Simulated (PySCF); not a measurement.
**WBr (charge −1, septet): density, localisation and related maps**

```xyz
2

W     0.0000    0.0000   -0.7953
Br    0.0000    0.0000    1.8537
```

Core potentials replace the inner electrons of W.

The calculation used PySCF 2.14.0, PBE0/def2-TZVPPD, non-relativistic Hamiltonian with scalar-relativistic core potentials where named, at a bond length of 2.649 Å.

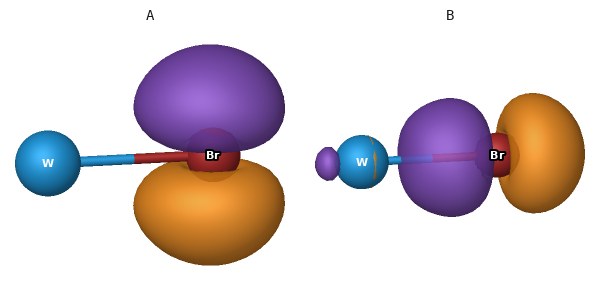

Figure 1. Two frontier β-spin orbitals, each drawn at the value that holds 80 % of its norm (orange and purple are the two phases), in no order; of a degenerate pair one member is drawn.

Label each orbital by symmetry, say whether it is occupied, and order them by energy.

Answer. Orbital B: σ, occupied in this spin, −3.92 eV; mainly on Br (90 %).
Orbital A: π, occupied in this spin, −3.12 eV; mainly on Br (95 %).

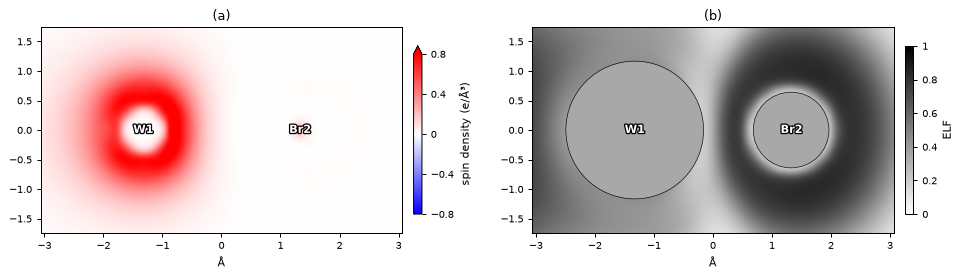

Figure 2. (a) spin density (α minus β); (b) electron localisation function on a plane that holds the molecular axis. Grey discs cover the atomic cores in the ELF map.

Read the bonding off the picture.

Answer.
- The section cuts through W and Br sites.
- W–Br (2.65 Å): the ELF peaks at about 0.75 in the valence shell of Br, 1.0 Å from its nucleus, and is about 0.35 at the midpoint.
- The unpaired spin (6 electrons) lies mostly on W1 (about 5.8) and Br2 (about 0.2), in electrons by Hirshfeld's partition.
